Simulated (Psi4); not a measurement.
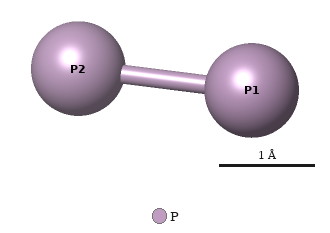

**Figure 1.** The structure as given in the input (ball-and-stick view, seen at a tilt; atoms are numbered from 1 in the order of the input). Bond lengths as drawn: P–P 1.89 Å.

## Excited-state calculation, with input and output: P₂

P₂ (diphosphorus), SMILES P#P, computed with TDA (BHLYP)/cc-pVDZ, RKS (Psi4 1.11).

The input (calc.dat):
```python
memory 1600 mb

molecule system {
  P      0.000000     0.000000     0.000000
  P      0.000000     0.000000     1.893400
  symmetry c1
}

set basis cc-pVDZ
set puream true
set scf_type pk
set dft_radial_points 99
set dft_spherical_points 590
set save_jk true

from psi4.driver.procrouting.response.scf_response import tdscf_excitations
E, wfn = energy("bhhlyp", return_wfn=True)
states = tdscf_excitations(wfn, states=1, tda=True)
print_variables()
```

Run as:
```bash
psi4 -i calc.dat -o calc.out -n 1
```

What the program printed:
```
Psi4 1.11 release

   => Loading Basis Set <=

    Name: CC-PVDZ
    Role: ORBITAL
    Keyword: BASIS

         ---------------------------------------------------------
                                   SCF
                              RKS Reference
                        1 Threads,   1525 MiB Core
         ---------------------------------------------------------

  ==> Geometry <==

    Molecular point group: c1
    Full point group: D_inf_h

    Geometry (in Angstrom), charge = 0, multiplicity = 1:

       Center              X                  Y                   Z               Mass
    ------------   -----------------  -----------------  -----------------  -----------------
         P            0.000000000000     0.000000000000    -0.946700000000    30.973761998420
         P            0.000000000000     0.000000000000     0.946700000000    30.973761998420

  Running in c1 symmetry.

  Rotational constants: A = ************  B =      0.30363  C =      0.30363 [cm^-1]
  Rotational constants: A = ************  B =   9102.66359  C =   9102.66359 [MHz]
  Nuclear repulsion =   62.884162036944126

  Charge       = 0
  Multiplicity = 1
  Electrons    = 30
  Nalpha       = 15
  Nbeta        = 15

  ==> Algorithm <==

  SCF Algorithm Type is PK.
  DIIS enabled.
  MOM disabled.
  Fractional occupation disabled.
  Guess Type is SAD.
  Energy threshold   = 1.00e-06
  Density threshold  = 1.00e-06
  Integral threshold = 1.00e-12

  ==> Primary Basis <==

  Basis Set: CC-PVDZ
    Blend: CC-PVDZ
    Number of shells: 16
    Number of basis functions: 36
    Number of Cartesian functions: 38
    Spherical Harmonics?: true
    Max angular momentum: 2

  ==> DFT Potential <==

   => LibXC <=

    Version 7.1.2

   => Composite Functional: BHANDHLYP <=

    BHandHLYP Hyb-GGA Exchange-Correlation Functional

    Defined through Gaussian implementation.

    Deriv               =              1
    GGA                 =           TRUE
    Meta                =          FALSE

    Exchange Hybrid     =           TRUE
    MP2 Hybrid          =          FALSE

   => Exchange Functionals <=

    0.5000         Becke 88

   => Exact (HF) Exchange <=

    0.5000               HF

   => Correlation Functionals <=

    1.0000   Lee, Yang & Parr

   => LibXC Density Thresholds  <==

    XC_HYB_GGA_XC_BHANDHLYP:  1.00E-15

   => Molecular Quadrature <=

    Radial Scheme          =       TREUTLER
    Pruning Scheme         =           NONE
    Nuclear Scheme         =       TREUTLER

    Blocking Scheme        =         OCTREE
    BS radius alpha        =              1
    Pruning alpha          =              1
    Radial Points          =             99
    Spherical Points       =            590
    Total Points           =         105512
    Total Blocks           =            866
    Max Points             =            255
    Max Functions          =             36
    Weights Tolerance      =       1.00E-15

  ==> Integral Setup <==

  Using in-core PK algorithm.
   Calculation information:
      Number of atoms:                   2
      Number of AO shells:              16
      Number of primitives:            100
      Number of atomic orbitals:        38
      Number of basis functions:        36

      Integral cutoff                 1.00e-12
      Number of threads:                 1

  Performing in-core PK
  Using 444222 doubles for integral storage.
  We computed 9316 shell quartets total.
  Whereas there are 9316 unique shell quartets.

  ==> DiskJK: Disk-Based J/K Matrices <==

    J tasked:                  Yes
    K tasked:                  Yes
    wK tasked:                  No
    Memory [MiB]:             1034
    Schwarz Cutoff:          1E-12

  Cached 100.0% of DFT collocation blocks in 0.107 [GiB].

  Minimum eigenvalue in the overlap matrix is 1.1463303057E-02.
  Reciprocal condition number of the overlap matrix is 3.7940016138E-03.
    Using symmetric orthogonalization.

  ==> Pre-Iterations <==

  SCF Guess: Superposition of Atomic Densities via on-the-fly atomic UHF (no occupation information).

   -------------------------
    Irrep   Nso     Nmo
   -------------------------
     A         36      36
   -------------------------
    Total      36      36
   -------------------------

  ==> Iterations <==

                        Total Energy        Delta E     RMS |[F,P]|

   @RKS iter SAD:  -682.26066620542065   -6.82261e+02   0.00000e+00
   @RKS iter   1:  -682.66813291051301   -4.07467e-01   4.38143e-03 ADIIS/DIIS
   @RKS iter   2:  -682.68160768230189   -1.34748e-02   2.14254e-03 ADIIS/DIIS
   @RKS iter   3:  -682.68603216120050   -4.42448e-03   1.68246e-04 ADIIS/DIIS
   @RKS iter   4:  -682.68605992456162   -2.77634e-05   1.67772e-05 DIIS
   @RKS iter   5:  -682.68606035492337   -4.30362e-07   1.05803e-06 DIIS
   @RKS iter   6:  -682.68606035722701   -2.30364e-09   8.96399e-08 DIIS
  Energy and wave function converged.

  ==> Post-Iterations <==

   Electrons on quadrature grid:
      Ntotal   =   29.9999997438 ; deviation = -2.562e-07

    Orbital Energies [Eh]
    ---------------------

    Doubly Occupied:

       1A    -78.207903     2A    -78.207900     3A     -6.939337
       4A     -6.938862     5A     -4.998476     6A     -4.998476
       7A     -4.998254     8A     -4.998254     9A     -4.997470
      10A     -4.995276    11A     -0.774720    12A     -0.523724
      13A     -0.341239    14A     -0.322370    15A     -0.322370

    Virtual:

      16A     -0.053317    17A     -0.053317    18A      0.128490
      19A      0.289217    20A      0.383959    21A      0.383959
      22A      0.417617    23A      0.462876    24A      0.473971
      25A      0.473971    26A      0.506897    27A      0.506897
      28A      0.527706    29A      0.527706    30A      0.621976
      31A      0.621976    32A      0.669025    33A      0.831948
      34A      0.872547    35A      0.872547    36A      1.251393

    Final Occupation by Irrep:
              A
    DOCC [    15 ]
    NA   [    15 ]
    NB   [    15 ]

  @RKS Final Energy:  -682.68606035722701

   => Energetics <=

    Nuclear Repulsion Energy =             62.8841620369441259
    One-Electron Energy =               -1068.9688048978725874
    Two-Electron Energy =                 347.2253851344892723
    DFT Exchange-Correlation Energy =     -23.8268026307877889
    Empirical Dispersion Energy =           0.0000000000000000
    VV10 Nonlocal Energy =                  0.0000000000000000
    Total Energy =                       -682.6860603572270065

Computation Completed

Properties will be evaluated at   0.000000,   0.000000,   0.000000 [a0]

Properties computed using the SCF density matrix

 Multipole Moments:

 ------------------------------------------------------------------------------------
     Multipole            Electronic (a.u.)      Nuclear  (a.u.)        Total (a.u.)
 ------------------------------------------------------------------------------------

 L = 1.  Multiply by 2.5417464519 to convert [e a0] to [Debye]
 Dipole X            :         -0.0000000            0.0000000           -0.0000000
 Dipole Y            :         -0.0000000            0.0000000           -0.0000000
 Dipole Z            :          0.0000000            0.0000000            0.0000000
 Magnitude           :                                                    0.0000000

 ------------------------------------------------------------------------------------

	total time  =          3 seconds =       0.05 minutes

******************************************************************************************
**********                               WARNING                                **********
**********       The names of excited state variables changed between 1.5       **********
**********     and 1.6. For a quick solution, remove the symmetry specifier     **********
**********   from the variable name. For full details, see 'Notes on Psivars'   **********
**********                        in the documentation.                         **********
******************************************************************************************

         ---------------------------------------------------------
                         TDSCF excitation energies
         ---------------------------------------------------------

  ==> Options <==

     Residual threshold  : 1.0000e-04
     Initial guess       : denominators
     Reference           : RHF
     Solver type         : TDA (Davidson)

  ==> Requested Excitations <==

      1 singlet states with A symmetry

  ==> Seeking the lowest 1 singlet states with A symmetry

                         Generalized Davidson Solver

  ==> Options <==

    Max number of iterations        = 60
    Eigenvector tolerance           = 1.0000e-04
    Max number of expansion vectors = 200

  => Iterations <=
                           Max[D[value]]     Max[|R|]   # vectors
  DavidsonSolver iter   1:   1.28966e-01  2.83977e-02      4
  DavidsonSolver iter   2:   1.32449e-03  5.89376e-04      5
  DavidsonSolver iter   3:   1.42899e-07  2.89596e-05      6      Converged

******************************************************************************************
**********                               WARNING                                **********
**********  Length-gauge rotatory strengths are **NOT** gauge-origin invariant  **********
******************************************************************************************

                                    Excitation Energy         Total Energy        Oscillator Strength             Rotatory Strength
     #   Sym: GS->ES (Trans)        au              eV              au          au (length)    au (velocity)    au (length)    au (velocity)
    ---- -------------------- --------------- --------------- --------------- --------------- --------------- --------------- ---------------
     1        A->A (1 A)       0.12764         3.47331        -682.55842       0.0000          0.0000         -0.0000         -0.0000

Contributing excitations
Only contributions with abs(coeff) > 1.00e-01 will be printed:

Excited State    1 (1 A):   0.12764 au   356.96 nm f = 0.0000
  Sums of squares: Xssq =  1.000000e+00
     14a  ->  16a     0.189943 ( 3.608%)
     14a  ->  17a    -0.680299 (46.281%)
     15a  ->  16a     0.680299 (46.281%)
     15a  ->  17a     0.189943 ( 3.608%)

******************************************************************************************
**********                               WARNING                                **********
**********       The names of excited state variables changed between 1.5       **********
**********     and 1.6. For a quick solution, remove the symmetry specifier     **********
**********   from the variable name. For full details, see 'Notes on Psivars'   **********
**********                        in the documentation.                         **********
******************************************************************************************

  Variable Map:
  ----------------------------------------------------------------------------
  "CURRENT ENERGY"              =>    -682.686060357227
  "CURRENT REFERENCE ENERGY"    =>    -682.686060357227
  "DD SOLVATION ENERGY"         =>       0.000000000000
  "DFT FUNCTIONAL TOTAL ENERGY" =>    -682.686060357227
  "DFT TOTAL ENERGY"            =>    -682.686060357227
  "DFT VV10 ENERGY"             =>       0.000000000000
  "DFT XC ENERGY"               =>     -23.826802630788
  "GRID ELECTRONS ALPHA"        =>      14.999999871899
  "GRID ELECTRONS BETA"         =>      14.999999871899
  "GRID ELECTRONS TOTAL"        =>      29.999999743798
  "NUCLEAR REPULSION ENERGY"    =>      62.884162036944
  "ONE-ELECTRON ENERGY"         =>   -1068.968804897873
  "PCM POLARIZATION ENERGY"     =>       0.000000000000
  "PE ENERGY"                   =>       0.000000000000
  "SCF ITERATION ENERGY"        =>    -682.686060357227
  "SCF ITERATIONS"              =>       6.000000000000
  "SCF TOTAL ENERGY"            =>    -682.686060357227
  "TWO-ELECTRON ENERGY"         =>     347.225385134489
  "XC GRID RADIAL POINTS"       =>      99.000000000000
  "XC GRID SPHERICAL POINTS"    =>     590.000000000000
  "XC GRID TOTAL POINTS"        =>  105512.000000000000

  Array Variable Map:
  ----------------------------------------------------------------------------
  "CURRENT DIPOLE"              =>      -0.000000000000 ... 0.000000000003 1 by 3
  "SCF DIPOLE"                  =>      -0.000000000000 ... 0.000000000003 1 by 3
  "SCF TOTAL ENERGIES"          =>    -682.260666205421 ... -682.686060357227 1 by 7

    Psi4 run time: 0:00:04.94
```

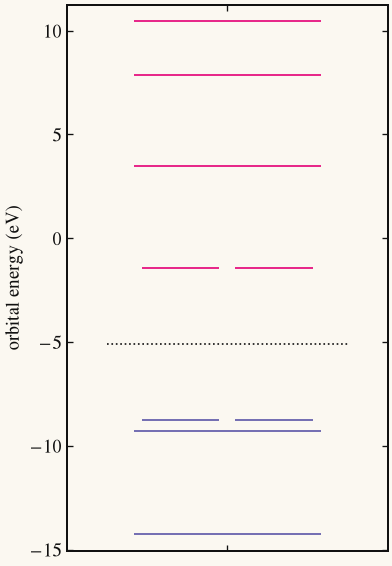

**Figure 2.** Orbital energies near the frontier; the dotted line parts filled from empty levels, and levels within 0.02 eV of each other stand side by side. Highest filled −8.77 eV, lowest empty −1.45 eV, 7.32 eV apart.

Summary:

```tsv
quantity	value
outcome	converged
total energy	−682.686060 hartree
basis functions	36
HOMO	−8.77 eV
LUMO	−1.45 eV
dipole moment	0.00 D
lowest excitation	3.47 eV
hardware	1 thread of Intel Xeon @ 2.50GHz (Skylake/Cascade Lake), 16 GiB of memory available, shared host
wall time	6.3 s
peak memory	0.4 GiB
```
